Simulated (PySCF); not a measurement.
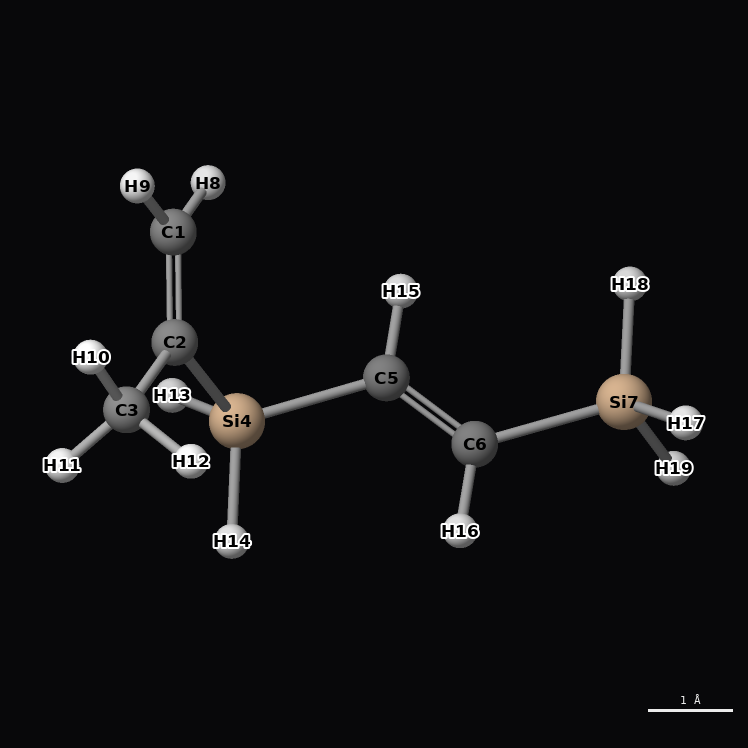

The atoms are numbered. Geometry: an image of a reaction path computed with GFN2-xTB, not a minimum.

Which atoms are bonded, and how long are the bonds? Leave out bonds to hydrogen.

| bond | length (Å) | order |
| --- | --- | --- |
| C1–C2 | 1.326 | double |
| C2–C3 | 1.499 | single |
| C2–Si4 | 1.898 | single |
| Si4–C5 | 1.885 | single |
| C5–C6 | 1.332 | double |
| C6–Si7 | 1.881 | single |

Cost: the PBE0/pcSseg-1 NMR shielding run behind this (19 atoms in its input) took 84 s of wall time on one thread of Intel Xeon at 2.5 GHz, with a peak memory of 0.88 GiB. The host was shared with other jobs.
